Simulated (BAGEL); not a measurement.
# CuH2S2 (Cu(SH)2) at UHF/3-21G (density fitting with qzvpp-jkfit)

What is the vertical ionisation energy of CuH2S2 (Cu(SH)2) at UHF/3-21G (density fitting with qzvpp-jkfit)? 

The results are computed with BAGEL 1.2.2.

6 further runs of the same task are left out: 5 that didn't finish, 1 set aside as unsound or not needed.

## Step 1: The structure to begin with

CuH2S2: 5 atoms, total charge 0, spin state doublet. SMILES: `[SH][Cu][SH]`. Geometry: a GFN2-xTB relaxation, a rough one for these elements and not checked as a minimum. This is one conformer, not always the lowest.

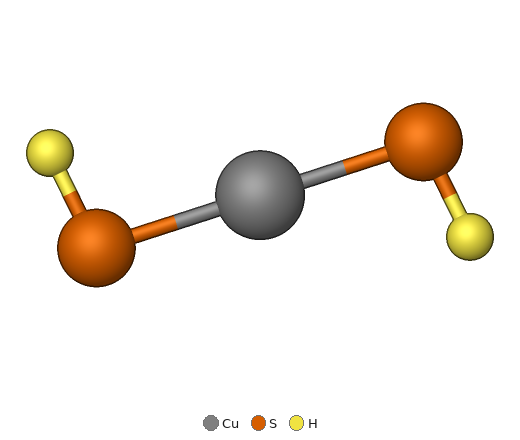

The structure, seen from a chosen angle (copper grey, sulfur orange, hydrogen yellow).

## Step 2: A single-point energy at UHF/3-21G (density fitting with qzvpp-jkfit)

Contents of calc.json:

```json
{ "bagel" : [

{
  "title" : "molecule",
  "basis" : "3-21g.json",
  "df_basis" : "qzvpp-jkfit",
  "angstrom" : true,
  "geometry" : [
    { "atom" : "Cu", "xyz" : [    0.002730,   -0.001310,    0.000490 ] },
    { "atom" : "S", "xyz" : [   -0.039620,    0.032140,    2.155150 ] },
    { "atom" : "H", "xyz" : [    1.176740,    0.516730,    2.354720 ] },
    { "atom" : "S", "xyz" : [    0.039990,   -0.034020,   -2.155650 ] },
    { "atom" : "H", "xyz" : [   -1.179840,   -0.513540,   -2.354710 ] }
  ]
},
{
  "title" : "uhf",
  "nopen" : 1
},
{
  "title" : "print",
  "file" : "orbitals.molden",
  "orbitals" : true
}

]}
```

The basis set 3-21G is read from a file made from the Basis Set Exchange's data (not shown).

On the command line:

```console
$ BAGEL_NUM_THREADS=1 BAGEL calc.json > calc.out
```

Output:

```text
* using 1 threads per process

  ===============================================================
  ===============================================================

  *** Geometry ***

  { "atom" : "Cu", "xyz" : [      0.005159,     -0.002476,      0.000926 ] },
  { "atom" : "S", "xyz" : [     -0.074871,      0.060736,      4.072643 ] },
  { "atom" : "H", "xyz" : [      2.223716,      0.976478,      4.449776 ] },
  { "atom" : "S", "xyz" : [      0.075570,     -0.064288,     -4.073588 ] },
  { "atom" : "H", "xyz" : [     -2.229574,     -0.970450,     -4.449757 ] },

  Number of auxiliary basis functions:      556

  Since a DF basis is specified, we compute 2- and 3-index integrals:
    o Being stored without compression. Storage requirement is 0.014 GB

  Number of basis functions:       57
  Number of electrons      :       63

    * METHOD: MOLECULE                             0.19

  *** Open-shell HF ***

  === Nuclear Repulsion ===
   287.1189648443

      * DIIS with orbital gradients will be used.

  === UHF iteration (3-21g.json) ===
      0      -2422.64760284          0.07244666           0.11
      1      -2421.57372262          0.14762336           0.11
      2      -2421.43324419          0.17970711           0.11
      3      -2422.98127970          0.02988052           0.11
      4      -2423.09050723          0.01019095           0.11
      5      -2423.14824114          0.00745799           0.11
      6      -2423.16170535          0.00621272           0.11
      7      -2423.16505702          0.00048850           0.11
      8      -2423.16520753          0.00028242           0.11
      9      -2423.16524247          0.00003313           0.11
     10      -2423.16525027          0.00002257           0.11
     11      -2423.16525231          0.00001324           0.11
     12      -2423.16525316          0.00001306           0.11
     13      -2423.16525370          0.00001288           0.11
     14      -2423.16525386          0.00001273           0.11
     15      -2423.16525409          0.00001207           0.11
     16      -2423.16525021          0.00001041           0.11
     17      -2423.16525948          0.00000752           0.11
     18      -2423.16526102          0.00001167           0.11
     19      -2423.16526093          0.00001154           0.11
     20      -2423.16526264          0.00000937           0.11
     21      -2423.16526406          0.00000140           0.11
     22      -2423.16526408          0.00000062           0.11
     23      -2423.16526419          0.00000020           0.11
     24      -2423.16526420          0.00000008           0.11
     25      -2423.16526420          0.00000003           0.11
     26      -2423.16526420          0.00000002           0.11
     27      -2423.16526421          0.00000002           0.11
     28      -2423.16526421          0.00000002           0.11
     29      -2423.16526421          0.00000002           0.11
     30      -2423.16526421          0.00000002           0.11
     31      -2423.16526421          0.00000001           0.11
     32      -2423.16526421          0.00000001           0.11
     33      -2423.16526421          0.00000001           0.11
    * SCF iteration converged.

    * S^2 (UHF) is 0.7506

    * Permanent dipole moment:
           (   -0.003610,    -0.001463,    -0.002682) a.u.

    * METHOD: UHF                                  3.94

    * METHOD: PRINT                                0.01

  ===============================================================
```

Wall time 4.5 s (1 thread of Arm Neoverse V2, shared host); peak memory 0.098 GiB.

## Step 3: The singlet cation

Contents of input.json:

```json
{ "bagel": [

{
  "title": "molecule",
  "basis": "3-21g.json",
  "df_basis": "qzvpp-jkfit",
  "angstrom": true,
  "geometry": [
    { "atom": "Cu", "xyz": [       0.002730,      -0.001310,       0.000490 ] },
    { "atom": "S", "xyz": [      -0.039620,       0.032140,       2.155150 ] },
    { "atom": "H", "xyz": [       1.176740,       0.516730,       2.354720 ] },
    { "atom": "S", "xyz": [       0.039990,      -0.034020,      -2.155650 ] },
    { "atom": "H", "xyz": [      -1.179840,      -0.513540,      -2.354710 ] }
  ]
},

{
  "title": "hf",
  "charge": 1
},

{
  "title": "print",
  "file": "orbitals.molden",
  "orbitals": true
}

]}
```

The basis set 3-21G is read from a file made from the Basis Set Exchange's data (not shown).

On the command line:

```console
$ BAGEL_NUM_THREADS=1 BAGEL input.json > input.out
```

Output:

```text
* using 1 threads per process

  ===============================================================
  ===============================================================

  *** Geometry ***

  { "atom" : "Cu", "xyz" : [      0.005159,     -0.002476,      0.000926 ] },
  { "atom" : "S", "xyz" : [     -0.074871,      0.060736,      4.072643 ] },
  { "atom" : "H", "xyz" : [      2.223716,      0.976478,      4.449776 ] },
  { "atom" : "S", "xyz" : [      0.075570,     -0.064288,     -4.073588 ] },
  { "atom" : "H", "xyz" : [     -2.229574,     -0.970450,     -4.449757 ] },

  Number of auxiliary basis functions:      556

  Since a DF basis is specified, we compute 2- and 3-index integrals:
    o Being stored without compression. Storage requirement is 0.014 GB

  Number of basis functions:       57
  Number of electrons      :       63

    * METHOD: MOLECULE                             0.19

  *** RHF ***

  === Nuclear Repulsion ===
   287.1189648443

      * DIIS with orbital gradients will be used.

  === RHF iteration (3-21g.json) ===
      0      -2422.25645718          0.03684645           0.06
      1      -2420.41092845          0.09370803           0.05
      2      -2422.61166029          0.00652396           0.05
      3      -2422.63611333          0.00569200           0.05
      4      -2422.64399690          0.00486961           0.05
      5      -2422.65025634          0.00342467           0.05
      6      -2422.65450629          0.00058435           0.05
      7      -2422.65464416          0.00012896           0.05
      8      -2422.65465712          0.00007095           0.05
      9      -2422.65466058          0.00003266           0.05
     10      -2422.65466133          0.00001447           0.05
     11      -2422.65466161          0.00001381           0.05
     12      -2422.65466175          0.00001239           0.05
     13      -2422.65466289          0.00000540           0.05
     14      -2422.65466307          0.00000187           0.05
     15      -2422.65466308          0.00000074           0.05
     16      -2422.65466308          0.00000087           0.05
     17      -2422.65466308          0.00000041           0.05
     18      -2422.65466308          0.00000015           0.05
     19      -2422.65466308          0.00000009           0.05
     20      -2422.65466308          0.00000008           0.05
     21      -2422.65466308          0.00000005           0.05
     22      -2422.65466308          0.00000004           0.05
     23      -2422.65466308          0.00000004           0.05
     24      -2422.65466308          0.00000003           0.05
     25      -2422.65466308          0.00000001           0.06
     26      -2422.65466308          0.00000001           0.05
    * SCF iteration converged.

    * Permanent dipole moment:
           (   -0.001674,    -0.000779,    -0.001487) a.u.

    * METHOD: HF                                   1.58

    * METHOD: PRINT                                0.01

  ===============================================================
```

Wall time 1.9 s (1 thread of Arm Neoverse V2, shared host); peak memory 0.1 GiB.

## Step 4: What came out

Level: UHF/3-21G (density fitting with qzvpp-jkfit).

| quantity | value |
| --- | --- |
| doublet CuH2S2: total energy | -2423.16526 Eh |
| doublet CuH2S2: dipole moment | 0.01 D |
| doublet CuH2S2: ⟨S²⟩ | 0.751 |
| singlet cation: total energy | -2422.65466 Eh |
| singlet cation: HOMO energy | -15.55 eV |
| singlet cation: LUMO energy | -8.99 eV |
| singlet cation: HOMO–LUMO gap | 6.56 eV |
| vertical ionisation energy (to the singlet cation) | 13.894 eV |

**Reading.** The vertical ionisation energy comes to 13.89 eV (1341 kJ/mol). Only the singlet of the ionised species was computed; a triplet could lie lower.
